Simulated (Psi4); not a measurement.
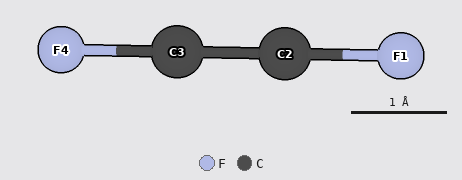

Fig. 1: The starting structure (ball-and-stick view, seen at a tilt; atoms are numbered from 1 in the order of the input).

**C$_{2}$F$_{2}$: geometry relaxation (part 1 of 3)**

The run: geometry relaxation of C$_{2}$F$_{2}$, SMILES FC#CF. Method and program: MN15/6-311+G**, RKS (Psi4 1.11).

The geometry comes from this level: PBE0-D4/def2-TZVP.

**The input (calc.dat)**
```
memory 1600 MB

molecule system {
  F     -0.136400     0.128000     1.852800
  C     -0.033700     0.030200     0.583200
  C      0.061400    -0.060400    -0.593400
  F      0.164100    -0.158200    -1.863000
  symmetry c1
}

set {
  basis 6-311+G**
  puream true
  scf_type pk
  dft_radial_points 35
  dft_spherical_points 110
  g_convergence gau_tight
  geom_maxiter 50
}

result, w = optimize("mn15", return_wfn=True)
```

Launch command:
```bash
psi4 -n 1 calc.dat calc.out
```

**The program's output**
```
Psi4 1.11 release

gradient() will perform analytic gradient computation.

   => Loading Basis Set <=

    Name: 6-311+G**
    Role: ORBITAL
    Keyword: BASIS

         ---------------------------------------------------------
                                   SCF
                              RKS Reference
                        1 Threads,   1525 MiB Core
         ---------------------------------------------------------

  ==> Geometry <==

    Molecular point group: c1
    Full point group: S2

    Geometry (in Angstrom), charge = 0, multiplicity = 1:

       Center              X                  Y                   Z               Mass
    ------------   -----------------  -----------------  -----------------  -----------------
         F            0.000040077165     0.000013538551     1.869450475597    18.998403162730
         C            0.000040077165     0.000013538551     0.591954373842    12.000000000000
         C           -0.000040077165    -0.000013538551    -0.591954373842    12.000000000000
         F           -0.000040077165    -0.000013538551    -1.869450475597    18.998403162730

  Running in c1 symmetry.

  Rotational constants: A = 893794094.21679  B =      0.11939  C =      0.11939 [cm^-1]
  Rotational constants: A = 26795272845113.36719  B =   3579.10070  C =   3579.10070 [MHz]
  Nuclear repulsion =   95.510996951943397

  Charge       = 0
  Multiplicity = 1
  Electrons    = 30
  Nalpha       = 15
  Nbeta        = 15

  ==> Algorithm <==

  SCF Algorithm Type is PK.
  DIIS enabled.
  MOM disabled.
  Fractional occupation disabled.
  Guess Type is SAD.
  Energy threshold   = 1.00e-08
  Density threshold  = 1.00e-08
  Integral threshold = 1.00e-12

  ==> Primary Basis <==

  Basis Set: 6-311+G**
    Blend: 6-311+G**
    Number of shells: 40
    Number of basis functions: 88
    Number of Cartesian functions: 92
    Spherical Harmonics?: true
    Max angular momentum: 2

  ==> DFT Potential <==

   => LibXC <=

    Version 7.1.2

   => Composite Functional: MN15 <=

   MN15 Hybrid Meta-GGA Exchange-Correlation Functional

    Deriv               =              1
    GGA                 =           TRUE
    Meta                =           TRUE

    Exchange Hybrid     =           TRUE
    MP2 Hybrid          =          FALSE

   => Exchange Functionals <=

    1.0000   XC_HYB_MGGA_X_MN15

   => Exact (HF) Exchange <=

    0.4400               HF

   => Correlation Functionals <=

    1.0000   XC_MGGA_C_MN15

   => LibXC Density Thresholds  <==

    XC_MGGA_C_MN15:  1.00E-15
    XC_HYB_MGGA_X_MN15:  1.00E-15

   => Molecular Quadrature <=

    Radial Scheme          =       TREUTLER
    Pruning Scheme         =           NONE
    Nuclear Scheme         =       TREUTLER

    Blocking Scheme        =         OCTREE
    BS radius alpha        =              1
    Pruning alpha          =              1
    Radial Points          =             35
    Spherical Points       =            110
    Total Points           =          15217
    Total Blocks           =            154
    Max Points             =            215
    Max Functions          =             83
    Weights Tolerance      =       1.00E-15

  ==> Integral Setup <==

  Using in-core PK algorithm.
   Calculation information:
      Number of atoms:                   4
      Number of AO shells:              40
      Number of primitives:             76
      Number of atomic orbitals:        92
      Number of basis functions:        88

      Integral cutoff                 1.00e-12
      Number of threads:                 1

  Performing in-core PK
  Using 15338972 doubles for integral storage.
  We computed 295594 shell quartets total.
  Whereas there are 336610 unique shell quartets.

  ==> DiskJK: Disk-Based J/K Matrices <==

    J tasked:                  Yes
    K tasked:                  Yes
    wK tasked:                  No
    Memory [MiB]:             1059
    Schwarz Cutoff:          1E-12

  Cached 100.0% of DFT collocation blocks in 0.083 [GiB].

  Minimum eigenvalue in the overlap matrix is 2.5948913233E-05.
  Reciprocal condition number of the overlap matrix is 4.1777940715E-06.
    Using symmetric orthogonalization.

  ==> Pre-Iterations <==

  SCF Guess: Superposition of Atomic Densities via on-the-fly atomic UHF (no occupation information).

   -------------------------
    Irrep   Nso     Nmo
   -------------------------
     A         88      88
   -------------------------
    Total      88      88
   -------------------------

  ==> Iterations <==

                        Total Energy        Delta E     RMS |[F,P]|

   @RKS iter SAD:  -275.21780810845928   -2.75218e+02   0.00000e+00
   @RKS iter   1:  -275.49487920287709   -2.77071e-01   5.50805e-03 DIIS/ADIIS
   @RKS iter   2:  -275.55771025642485   -6.28311e-02   3.19682e-03 DIIS/ADIIS
   @RKS iter   3:  -275.59089326319952   -3.31830e-02   5.34231e-04 DIIS/ADIIS
   @RKS iter   4:  -275.59151904996531   -6.25787e-04   2.22206e-04 DIIS/ADIIS
   @RKS iter   5:  -275.59162128450299   -1.02235e-04   2.65416e-05 DIIS
   @RKS iter   6:  -275.59162302334863   -1.73885e-06   1.79701e-06 DIIS
   @RKS iter   7:  -275.59162304430572   -2.09571e-08   2.93905e-07 DIIS
   @RKS iter   8:  -275.59162304476274   -4.57021e-10   3.62851e-08 DIIS
   @RKS iter   9:  -275.59162304477036   -7.61702e-12   4.40439e-09 DIIS
  Energy and wave function converged.

  ==> Post-Iterations <==

   Electrons on quadrature grid:
      Ntotal   =   30.0000894932 ; deviation = 8.949e-05

    Orbital Energies [Eh]
    ---------------------

    Doubly Occupied:

       1A    -24.342045     2A    -24.341947     3A    -10.144802
       4A    -10.142273     5A     -1.339879     6A     -1.338264
       7A     -0.839834     8A     -0.698300     9A     -0.669780
      10A     -0.593834    11A     -0.593834    12A     -0.572159
      13A     -0.572159    14A     -0.336665    15A     -0.336665

    Virtual:

      16A      0.038427    17A      0.053042    18A      0.108091
      19A      0.108091    20A      0.109856    21A      0.109856
      22A      0.127709    23A      0.140427    24A      0.156292
      25A      0.156292    26A      0.217543    27A      0.257414
      28A      0.352815    29A      0.352815    30A      0.378741
      31A      0.388098    32A      0.405484    33A      0.405484
      34A      0.406402    35A      0.428637    36A      0.537956
      37A      0.537956    38A      0.696989    39A      0.696989
      40A      0.706652    41A      0.881217    42A      0.927618
      43A      1.004236    44A      1.111033    45A      1.111125
      46A      1.115356    47A      1.193531    48A      1.193531
      49A      1.410989    50A      1.410989    51A      1.431407
      52A      1.441412    53A      1.441412    54A      1.444269
      55A      1.502451    56A      1.502476    57A      1.922028
      58A      1.998824    59A      1.998824    60A      2.292620
      61A      2.397525    62A      2.615936    63A      2.615936
      64A      2.875895    65A      2.880728    66A      2.880728
      67A      3.277399    68A      3.358839    69A      3.714318
      70A      3.715242    71A      3.723308    72A      3.724206
      73A      3.966673    74A      3.966673    75A      4.185666
      76A      4.185666    77A      4.495794    78A      4.807512
      79A      6.100110    80A      6.100110    81A      6.167643
      82A      6.167643    83A      6.474371    84A      6.560719
      85A     22.298652    86A     23.932032    87A     63.468020
      88A     63.604137

    Final Occupation by Irrep:
              A
    DOCC [    15 ]
    NA   [    15 ]
    NB   [    15 ]

  @RKS Final Energy:  -275.59162304477036

   => Energetics <=

    Nuclear Repulsion Energy =             95.5109969519433974
    One-Electron Energy =                -569.3298063999600345
    Two-Electron Energy =                 216.3536143732440564
    DFT Exchange-Correlation Energy =     -18.1264279699977990
    Empirical Dispersion Energy =           0.0000000000000000
    VV10 Nonlocal Energy =                  0.0000000000000000
    Total Energy =                       -275.5916230447703583

Computation Completed

Properties will be evaluated at   0.000000,   0.000000,   0.000000 [a0]

Properties computed using the SCF density matrix

 Multipole Moments:

 ------------------------------------------------------------------------------------
     Multipole            Electronic (a.u.)      Nuclear  (a.u.)        Total (a.u.)
 ------------------------------------------------------------------------------------

 L = 1.  Multiply by 2.5417464519 to convert [e a0] to [Debye]
 Dipole X            :          0.0000000            0.0000000            0.0000000
 Dipole Y            :         -0.0000000            0.0000000           -0.0000000
 Dipole Z            :          0.0000000           -0.0000000            0.0000000
 Magnitude           :                                                    0.0000000

 ------------------------------------------------------------------------------------

	total time  =          1 seconds =       0.02 minutes

         ------------------------------------------------------------
                                   SCF GRAD
         ------------------------------------------------------------

  ==> Geometry <==

    Molecular point group: c1
    Full point group: S2

    Geometry (in Angstrom), charge = 0, multiplicity = 1:

       Center              X                  Y                   Z               Mass
    ------------   -----------------  -----------------  -----------------  -----------------
         F            0.000040077165     0.000013538551     1.869450475597    18.998403162730
         C            0.000040077165     0.000013538551     0.591954373842    12.000000000000
         C           -0.000040077165    -0.000013538551    -0.591954373842    12.000000000000
         F           -0.000040077165    -0.000013538551    -1.869450475597    18.998403162730

  Nuclear repulsion =   95.510996951943397

  ==> Basis Set <==

  Basis Set: 6-311+G**
    Blend: 6-311+G**
    Number of shells: 40
    Number of basis functions: 88
    Number of Cartesian functions: 92
    Spherical Harmonics?: true
    Max angular momentum: 2

  ==> DirectJKGrad: Integral-Direct SCF Gradients <==

    Gradient:                    1
    J tasked:                  Yes
    K tasked:                  Yes
    wK tasked:                  No
    Integrals threads:           1
    Schwarz Cutoff:          1E-12

   => Molecular Quadrature <=

    Radial Scheme          =       TREUTLER
    Pruning Scheme         =           NONE
    Nuclear Scheme         =       TREUTLER

    Blocking Scheme        =         OCTREE
    BS radius alpha        =              1
    Pruning alpha          =              1
    Radial Points          =             35
    Spherical Points       =            110
    Total Points           =          15217
    Total Blocks           =            154
    Max Points             =            215
    Max Functions          =             83
    Weights Tolerance      =       1.00E-15

  -Total Gradient:
     Atom            X                  Y                   Z
    ------   -----------------  -----------------  -----------------
       1       -0.000001461850    -0.000000493831    -0.004297986035
       2        0.000005176403     0.000001748651     0.001464503993
       3       -0.000005176403    -0.000001748651    -0.001464503993
       4        0.000001461850     0.000000493831     0.004297986035

	total time  =          1 seconds =       0.02 minutes

    			-----------------------------------------

    			 OPTKING 3.0: for geometry optimizations

    			        with contributions from

    			-----------------------------------------

	                            ===> Fragment 1 <==

	 Z (Atomic Numbers)          Masses                          Geom
	       9.000000            18.998403          0.00007573  0.00002558  3.53274940
	       6.000000            12.000000          0.00007573  0.00002558  1.11863165
	       6.000000            12.000000         -0.00007573 -0.00002558 -1.11863165
	       9.000000            18.998403         -0.00007573 -0.00002558 -3.53274940

	 - Coordinate -           - BOHR/RAD -       - ANG/DEG -
	 R(1,2)           =         2.414118           1.277496
	 R(2,3)           =         2.237263           1.183909
	 R(3,4)           =         2.414118           1.277496
	 L(1,2,3)         =         3.141521         179.995906
	 l(1,2,3)         =         3.141593         180.000000
	 L(2,3,4)         =         3.141521         179.995906
	 l(2,3,4)         =         3.141593         180.000000

	        --- Internal Coordinate Step in ANG or DEG, aJ/ANG or AJ/DEG ---
	-------------------------------------------------------------------------------
	           Coordinate      Previous         Force          Change          New
	           ----------      --------        ------          ------        ------
	               R(1,2)       1.27750        0.03541        0.00308       1.28058
	               R(2,3)       1.18391        0.02334        0.00132       1.18523
	               R(3,4)       1.27750        0.03541        0.00308       1.28058
	             L(1,2,3)     179.99591        0.00000        0.00098     179.99689
	             l(1,2,3)     180.00000        0.00000        0.00000     180.00000
	             L(2,3,4)     179.99591        0.00000        0.00098     179.99689
	             l(2,3,4)     180.00000        0.00000        0.00000     180.00000
	-------------------------------------------------------------------------------

	                                 ==> Convergence Check <==

	Measures of convergence in internal coordinates in au.

	Criteria marked as inactive (o), active & met (*), and active & unmet ( ).

	----------------------------------------------------------------------------------------------~
	   Step    Total Energy     Delta E     Max Force     RMS Force      Max Disp      RMS Disp   ~
	----------------------------------------------------------------------------------------------~
	  Convergence Criteria              o    1.50e-05 *    1.00e-05 *    6.00e-05 *    4.00e-05 *~
	----------------------------------------------------------------------------------------------~
	     1    -275.59162304   -2.76e+02 o    4.30e-03      2.53e-03      5.82e-03      3.25e-03    ~
	----------------------------------------------------------------------------------------------

Next Geometry in Ang
	Fragment 1 (Ang)

	    F   0.0000420432   0.0000142027   1.8731913485
	    C   0.0000341661   0.0000115417   0.5926157919
	    C  -0.0000341661  -0.0000115417  -0.5926157919
	    F  -0.0000420432  -0.0000142027  -1.8731913485

    Structure for next step:
    Molecular point group: c1
    Full point group: S2

    Geometry (in Angstrom), charge = 0, multiplicity = 1:

    F            0.000032215259    -0.000000000000     1.873191348716
    C            0.000032215259    -0.000000000000     0.592615792113
    C           -0.000032215259     0.000000000000    -0.592615792113
    F           -0.000032215259     0.000000000000    -1.873191348716

gradient() will perform analytic gradient computation.

  ==> Geometry <==

    Molecular point group: c1
    Full point group: S2

    Geometry (in Angstrom), charge = 0, multiplicity = 1:

       Center              X                  Y                   Z               Mass
    ------------   -----------------  -----------------  -----------------  -----------------
         F            0.000032215259    -0.000000000000     1.873191348716    18.998403162730
         C            0.000032215259    -0.000000000000     0.592615792113    12.000000000000
         C           -0.000032215259     0.000000000000    -0.592615792113    12.000000000000
         F           -0.000032215259     0.000000000000    -1.873191348716    18.998403162730

  Running in c1 symmetry.

  Rotational constants: A = 1539708572.69625  B =      0.11892  C =      0.11892 [cm^-1]
  Rotational constants: A = 46159301761228.00781  B =   3565.19400  C =   3565.19400 [MHz]
  Nuclear repulsion =   95.321108997264176

  Charge       = 0
  Multiplicity = 1
  Electrons    = 30
  Nalpha       = 15
  Nbeta        = 15

  ==> Algorithm <==

  SCF Algorithm Type is PK.
  DIIS enabled.
  MOM disabled.
  Fractional occupation disabled.
  Guess Type is READ.
  Energy threshold   = 1.00e-08
  Density threshold  = 1.00e-08
  Integral threshold = 1.00e-12

   => Molecular Quadrature <=

    Radial Scheme          =       TREUTLER
    Pruning Scheme         =           NONE
    Nuclear Scheme         =       TREUTLER

    Blocking Scheme        =         OCTREE
    BS radius alpha        =              1
    Pruning alpha          =              1
    Radial Points          =             35
    Spherical Points       =            110
    Total Points           =          15216
    Total Blocks           =            156
    Max Points             =            246
    Max Functions          =             83
    Weights Tolerance      =       1.00E-15

   => Loading Basis Set <=

    Name: 6-311+G**
    Role: ORBITAL
    Keyword: BASIS

  Reading orbitals from file scr/calc.system.14755.180.npy, no projection.

  ==> Integral Setup <==

  Using in-core PK algorithm.
   Calculation information:
      Number of atoms:                   4
      Number of AO shells:              40
      Number of primitives:             76
      Number of atomic orbitals:        92
      Number of basis functions:        88

      Integral cutoff                 1.00e-12
      Number of threads:                 1

  Performing in-core PK
  Using 15338972 doubles for integral storage.
  We computed 295494 shell quartets total.
  Whereas there are 336610 unique shell quartets.

  ==> DiskJK: Disk-Based J/K Matrices <==

    J tasked:                  Yes
    K tasked:                  Yes
    wK tasked:                  No
    Memory [MiB]:             1058
    Schwarz Cutoff:          1E-12

  Cached 100.0% of DFT collocation blocks in 0.084 [GiB].

  Minimum eigenvalue in the overlap matrix is 2.6144635049E-05.
  Reciprocal condition number of the overlap matrix is 4.2139060695E-06.
    Using symmetric orthogonalization.

  ==> Pre-Iterations <==
```

Timing: the Psi4 run behind this (4 atoms in its input) took 7.2 s (wall time) on one thread of AMD EPYC 9R45 (Zen 5). The host was shared, so the time is rough.
